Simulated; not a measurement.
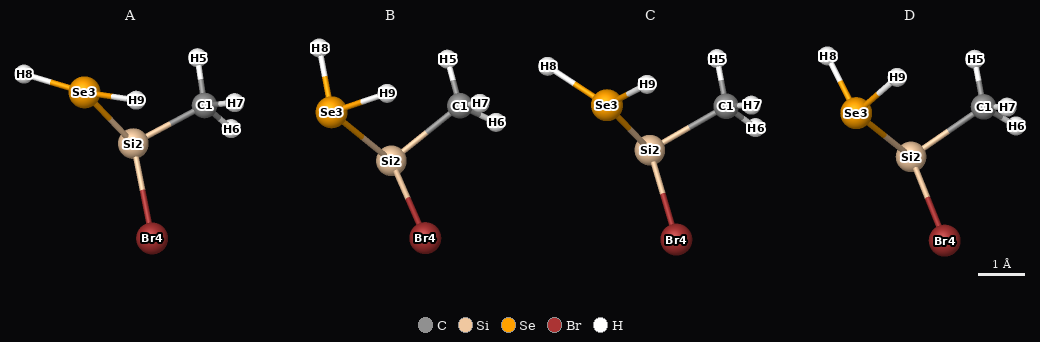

4 geometries from one relaxation of CH₅BrSeSi, in shuffled order. Style: ball-and-stick. Shown at a tilt.

The run was meant to prepare an end point of a later path (hydrogen shift) calculation, from a guessed geometry; whether the relaxed structure still is that end point isn't judged here.

Computed with RKS BLYP-D4/def2-SVP. (no spin polarisation; force threshold 0.02 eV/Å; at most 50 steps)

Order the frames from highest to lowest energy.

A, C, D, B. They are steps 0, 3, 7, 17, at +2.961 eV, +1.118 eV, +0.044 eV relative to the last. The atom that moves furthest after the best rigid fit is H8 (1.01 Å). Largest moves by element: H 1.01 Å, Si 0.67 Å, Se 0.52 Å, Br 0.33 Å, C 0.10 Å. Among the contacts that change: Si2–Se3 2.250 → 2.793 Å, C1–Si2 1.808 → 1.944 Å, Si2–Br4 2.261 → 2.376 Å, Se3–H8 1.530 → 1.496 Å. Among the angles between lasting bonds that change: H8–Se3–H9 162.8° → 91.1°, Se3–Si2–Br4 107.8° → 85.8°, C1–Si2–Se3 108.4° → 92.6°. Over 14 accepted moves (17 points after the start) the energy falls by 2.961 eV. The largest force component goes from 2.3 to 0.0082 eV/Å. The line search rejected the trial steps at points 8, 13, 16 of the run, counted from 0. Cost: 34 s on 2 threads of Intel(R) Xeon(R) Platinum 8488C (Sapphire Rapids), on a shared host, peak memory 0.19 GiB.
